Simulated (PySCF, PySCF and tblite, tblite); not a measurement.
# C6H11B: a path driven as rotation about a bond, and NMR exchange, part 2 of 2

PySCF and tblite. Atoms count from 0. The steps go on from the part before.

## 7. Shieldings, saddle of leg 1: PBE0/pcSseg-1

The job: settings as JSON, then the geometry in Å.

```
{"job": {"kind": "nmr", "xc": "PBE0", "basis": "pcSseg-1", "pop": false}, "charge": 0, "multiplicity": 1}
C      2.976783     0.104121    -0.285485
B      1.907315    -0.022003     0.862273
C      0.580607    -0.795941     0.639107
C     -0.583663    -0.335596     0.213568
C     -1.931166    -0.960040    -0.048611
C     -2.456055     0.428516    -0.458901
C     -1.064564     1.032793    -0.192820
H      3.029342     1.147827    -0.597576
H      2.762434    -0.489679    -1.170187
H      3.977015    -0.149042     0.062733
H      2.135293     0.464097     1.907502
H      0.631740    -1.860916     0.859748
H     -1.936454    -1.705585    -0.844107
H     -2.409245    -1.392179     0.830702
H     -2.784539     0.496092    -1.493942
H     -3.242151     0.816454     0.185434
H     -1.027058     1.778297     0.601601
H     -0.565633     1.442783    -1.071040
```

What it wrote:

```text
coarse grid: 14424 points
cycle   1  E = -259.5848441541  dE =  7.568e-01  |g| = 4.676e-01  |ddm| = 3.746e+00
cycle   2  E = -259.5815507846  dE =  3.293e-03  |g| = 4.919e-01  |ddm| = 9.477e-01
cycle   3  E = -259.6466043033  dE = -6.505e-02  |g| = 2.882e-02  |ddm| = 5.127e-01
cycle   4  E = -259.6466828245  dE = -7.852e-05  |g| = 2.381e-02  |ddm| = 4.766e-02
cycle   5  E = -259.6468135170  dE = -1.307e-04  |g| = 7.554e-03  |ddm| = 2.552e-02
cycle   6  E = -259.6468271131  dE = -1.360e-05  |g| = 1.153e-03  |ddm| = 7.610e-03
cycle   7  E = -259.6468274201  dE = -3.070e-07  |g| = 2.496e-04  |ddm| = 1.141e-03
final grid: 137552 points
cycle   8  E = -259.6884664465  dE = -3.990e-05  |g| = 8.503e-03  |ddm| = 3.027e-02
cycle   9  E = -259.6884605901  dE =  5.856e-06  |g| = 9.890e-03  |ddm| = 1.739e-02
cycle  10  E = -259.6884854367  dE = -2.485e-05  |g| = 1.338e-03  |ddm| = 9.711e-03
cycle  11  E = -259.6884858740  dE = -4.373e-07  |g| = 2.708e-04  |ddm| = 1.344e-03
cycle  12  E = -259.6884858925  dE = -1.849e-08  |g| = 4.410e-05  |ddm| = 2.473e-04
cycle  13  E = -259.6884858929  dE = -4.143e-10  |g| = 1.655e-05  |ddm| = 5.837e-05
converged SCF energy = -259.6884858929

GIAO shielding tensors (ppm)
atom      isotropic    diamagn.    paramagn.     s11        s22        s33       span
  0 C      169.619     252.558     -82.939    143.631    178.789    186.436     42.805
  1 B       10.684     190.939    -180.255    -64.992    -26.373    123.417    188.409
  2 C       45.485     258.404    -212.919    -57.122     63.277    130.301    187.423
  3 C       41.101     257.713    -216.613    -53.386     30.804    145.885    199.271
  4 C      152.769     249.599     -96.830    134.752    150.838    172.717     37.965
  5 C      170.342     254.735     -84.393    162.598    166.338    182.090     19.492
  6 C      154.656     248.571     -93.914    139.581    151.833    172.555     32.974
  7 H       30.853      30.261       0.592     27.323     29.307     35.928      8.605
  8 H       30.435      32.414      -1.979     27.236     30.183     33.885      6.650
  9 H       30.470      27.525       2.944     26.744     28.330     36.335      9.591
 10 H       23.487      30.286      -6.798     17.217     25.897     27.348     10.131
 11 H       25.521      32.110      -6.590     21.610     27.204     27.748      6.138
 12 H       28.813      30.468      -1.655     25.743     27.336     33.359      7.617
 13 H       28.820      30.081      -1.261     25.587     27.344     33.528      7.941
 14 H       29.689      30.337      -0.648     26.956     27.090     35.020      8.063
 15 H       29.674      29.999      -0.326     26.919     27.024     35.079      8.160
 16 H       29.135      31.278      -2.143     25.736     28.031     33.638      7.903
 17 H       29.124      31.999      -2.874     25.592     28.332     33.449      7.857
```

Wall time 18 s (1 thread of Arm Neoverse V2, shared host); peak memory 0.81 GiB.

This run: HOMO -6.63 eV, LUMO -0.93 eV; dipole 0.46 D.

## 8. Shieldings, end: PBE0/pcSseg-1

The job: settings as JSON, then the geometry in Å.

```
{"job": {"kind": "nmr", "xc": "PBE0", "basis": "pcSseg-1", "pop": false}, "charge": 0, "multiplicity": 1}
C      2.489722     0.656255    -0.288146
B      2.022946    -0.608458     0.530140
C      0.549461    -1.055460     0.584725
C     -0.499181    -0.466611     0.003247
C     -1.969215    -0.790160    -0.014608
C     -2.204677     0.454370    -0.889151
C     -0.693856     0.747521    -0.859160
H      2.014319     1.560132     0.091811
H      2.196171     0.585257    -1.334539
H      3.564510     0.818168    -0.259310
H      2.813445    -1.239726     1.128554
H      0.307828    -1.946741     1.159443
H     -2.212272    -1.741048    -0.488887
H     -2.446492    -0.766751     0.965046
H     -2.602602     0.240132    -1.878699
H     -2.819337     1.220135    -0.420892
H     -0.414031     1.687135    -0.384295
H     -0.196657     0.694050    -1.827066
```

What it wrote:

```text
coarse grid: 14424 points
cycle   1  E = -259.5931396410  dE =  7.599e-01  |g| = 4.757e-01  |ddm| = 3.745e+00
cycle   2  E = -259.5808299132  dE =  1.231e-02  |g| = 5.317e-01  |ddm| = 9.647e-01
cycle   3  E = -259.6561184129  dE = -7.529e-02  |g| = 8.521e-02  |ddm| = 5.330e-01
cycle   4  E = -259.6576116430  dE = -1.493e-03  |g| = 4.150e-02  |ddm| = 1.032e-01
cycle   5  E = -259.6580498727  dE = -4.382e-04  |g| = 3.801e-03  |ddm| = 4.304e-02
cycle   6  E = -259.6580531134  dE = -3.241e-06  |g| = 1.236e-03  |ddm| = 5.727e-03
final grid: 137552 points
cycle   7  E = -259.6994535193  dE = -3.959e-05  |g| = 8.941e-03  |ddm| = 3.412e-02
cycle   8  E = -259.6994437990  dE =  9.720e-06  |g| = 1.096e-02  |ddm| = 1.880e-02
cycle   9  E = -259.6994740469  dE = -3.025e-05  |g| = 1.763e-03  |ddm| = 1.095e-02
cycle  10  E = -259.6994748496  dE = -8.027e-07  |g| = 2.298e-04  |ddm| = 1.660e-03
cycle  11  E = -259.6994748629  dE = -1.330e-08  |g| = 4.775e-05  |ddm| = 2.152e-04
cycle  12  E = -259.6994748634  dE = -4.777e-10  |g| = 1.923e-05  |ddm| = 6.425e-05
converged SCF energy = -259.6994748634

GIAO shielding tensors (ppm)
atom      isotropic    diamagn.    paramagn.     s11        s22        s33       span
  0 C      175.828     252.989     -77.161    155.425    178.630    193.429     38.005
  1 B       29.419     191.131    -161.712    -33.380     -2.592    124.229    157.609
  2 C       48.826     253.557    -204.731    -66.641     47.330    165.789    232.430
  3 C       -2.770     259.115    -261.885   -109.067    -33.740    134.498    243.564
  4 C      150.595     250.927    -100.331    134.418    148.897    168.471     34.053
  5 C      169.748     254.460     -84.712    160.580    166.557    182.109     21.529
  6 C      149.501     248.880     -99.379    139.658    146.892    161.954     22.297
  7 H       31.168      32.664      -1.496     26.220     31.562     35.721      9.502
  8 H       31.086      32.545      -1.459     26.143     31.638     35.475      9.332
  9 H       30.293      28.835       1.458     26.571     27.878     36.432      9.861
 10 H       24.615      30.106      -5.491     20.693     25.830     27.322      6.628
 11 H       24.817      32.073      -7.256     21.229     24.447     28.774      7.544
 12 H       28.625      30.026      -1.401     25.134     27.358     33.384      8.250
 13 H       28.645      30.250      -1.606     25.119     27.363     33.452      8.333
 14 H       29.560      30.004      -0.443     26.658     27.204     34.819      8.160
 15 H       29.554      30.249      -0.695     26.667     27.215     34.780      8.113
 16 H       28.677      32.114      -3.437     24.399     28.757     32.874      8.475
 17 H       28.640      31.840      -3.201     24.386     28.709     32.825      8.439
```

Run time: 17 s. Hardware: 1 thread of Arm Neoverse V2, shared host; peak memory 0.81 GiB.

Key values: HOMO -7.40 eV, LUMO -1.48 eV; dipole 2.04 D.

## 9. Kinetics and line shapes

The job: settings as JSON, then the geometry in Å.

```
{"job": {"smiles": "CBC=C1CCC1", "charge": 0, "mult": 1, "motion": "rotation", "what": "aryl or vinyl borane", "atoms": [1, 2], "drives": [{"terms": [["t", [0, 1, 2, 3], 0.25], ["t", [0, 1, 2, 11], 0.25], ["t", [10, 1, 2, 3], 0.25], ["t", [10, 1, 2, 11], 0.25]], "by": 180, "n": 12}], "study": "path", "level": {"kind": "nmr", "xc": "PBE0", "basis": "pcSseg-1"}, "fields": [80, 200, 300], "first": 2, "seed": 913, "kind": "path"}, "charge": 0, "multiplicity": 1}
C      3.327585    -0.233516    -0.111148
B      1.855952     0.329023    -0.107371
C      0.649859    -0.614625    -0.250660
C     -0.625716    -0.220589    -0.278543
C     -1.933135    -0.953874    -0.408513
C     -2.667198     0.396211    -0.320248
C     -1.310969     1.114606    -0.193551
H      3.925369     0.249016    -0.884308
H      3.396276    -1.308579    -0.261151
H      3.825218     0.000180     0.830415
H      1.684131     1.484585     0.010252
H      0.812331    -1.685848    -0.339877
H     -2.055846    -1.487084    -1.351274
H     -2.139274    -1.648997     0.405456
H     -3.232936     0.658337    -1.211575
H     -3.312286     0.498916     0.549530
H     -1.151269     1.640328     0.746641
H     -1.069450     1.793613    -1.009997
```

What it wrote:

```text
stationary points (kcal/mol above the start)
  n  kind          group   xTB      DFT    lowest mode
  0  minimum      Cs       0.00     0.00      48.6
  1  saddle       C1       4.10     8.66    -106.8
  2  minimum      Cs       0.62     1.34      49.3

GFN2-xTB energies: T/K, barrier G, reaction G (kcal/mol), k forward, k back (1/s)
 150.00     3.60     0.90    3.6e+07   7.41e+08
 200.00     3.67     0.93   8.12e+08   8.39e+09
 250.00     3.76     0.95   5.41e+09   3.64e+10
 298.15     3.85     0.96   1.87e+10   9.45e+10
 350.00     3.96     0.97   4.92e+10   1.98e+11
 400.00     4.07     0.97   9.95e+10   3.38e+11
 500.00     4.31     0.97   2.72e+11    7.2e+11

PBE0/pcSseg-1 + D3(BJ) energies: T/K, barrier G, reaction G (kcal/mol), k forward, k back (1/s)
 150.00     8.15     1.62       8.21   1.91e+03
 200.00     8.23     1.65   8.48e+03    5.4e+05
 250.00     8.32     1.67   5.59e+05   1.61e+07
 298.15     8.41     1.68   8.51e+06   1.46e+08
 350.00     8.52     1.69      7e+07   7.97e+08
 400.00     8.63     1.69   3.22e+08   2.71e+09
 500.00     8.87     1.69   2.77e+09   1.51e+10
```

Barriers by level (kcal/mol; entropies in cal/(mol K)). Zero-point and thermal terms come from xTB in every row. ΔG‡ leaves symmetry out; the rate counts equivalent paths (a factor of 2); effective ΔG‡, where given, is the barrier that would give that rate by Eyring's equation alone:

| level | ΔE‡ | with zero-point | ΔH‡ | ΔS‡ | ΔG‡ (298 K) | ΔE of reaction | k at 298 K (1/s) | effective ΔG‡ |
| --- | --- | --- | --- | --- | --- | --- | --- | --- |
| GFN2-xTB | 4.10 | 3.48 | 3.08 | -2.6 | 3.85 | 0.62 | 1.9e+10 | 3.44 |
| PBE0/pcSseg-1 + D3(BJ) | 8.66 | 8.04 | 7.64 | -2.6 | 8.41 | 1.35 | 8.5e+06 | 8.00 |

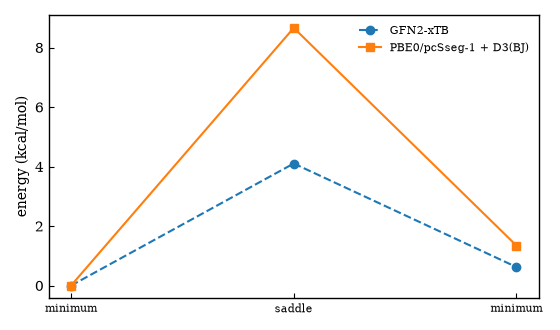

The xTB stationary points, at both levels.

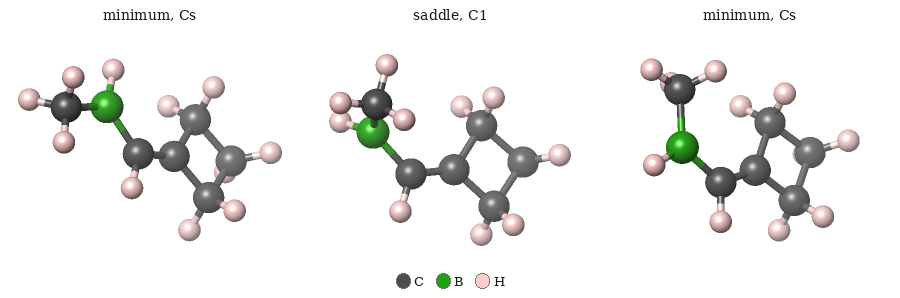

The stationary points in order.

Sites that the driver pairs across this motion, and where their lines would merge (no couplings; faster rotations or exchange between molecules can average them sooner):

| nucleus | sites: shielding (ppm) | proton frequency (MHz) | spread (Hz) | coalescence (K) | lines at 298 K |
| --- | --- | --- | --- | --- | --- |
| 13C | C2: 45.2; C2 (end): 48.8 | 300 | 274 | not given | – |
| 11B | B1: 32.1; B1 (end): 29.4 | 300 | 260 | not given | – |
| 13C | C6: 152.8; C6 (end): 149.5 | 300 | 248 | not given | – |
| 13C | C0: 172.9; C0 (end): 175.8 | 300 | 222 | not given | – |
| 13C | C3: -5.3; C3 (end): -2.8 | 300 | 189 | not given | – |
| 13C | C5: 170.9; C5 (end): 169.7 | 300 | 88 | not given | – |
| 13C | C4: 151.4; C4 (end): 150.6 | 300 | 64 | not given | – |
| 1H | H16, H17: 28.47; H16, H17 (end): 28.66 | 300 | 55 | not given | – |

A dash: the driver gave no coalescence for this row (it judged the minor form too scarce).

Rows that set an atom against itself at the end compare its shielding in the two forms.

## 10. Summary of results

What follows sums up all 2 parts.

```
                        quantity                             value
barrier (PBE0/pcSseg-1 + D3(BJ))  ΔE‡ 8.7, ΔG‡(298 K) 8.4 kcal/mol
              barrier (GFN2-xTB)                  ΔE‡ 4.1 kcal/mol
                   rate at 298 K                       8.5e+06 s⁻¹
                 end of the path       1.4 kcal/mol from the start
```

**Reading.** The barrier is 8.7 kcal/mol at the DFT level (xTB: 4.1); with thermal terms and the count of paths the DFT value gives a rate of 8.5e+06 s⁻¹ at 298 K. An error of 1.4 kcal/mol changes that rate tenfold.
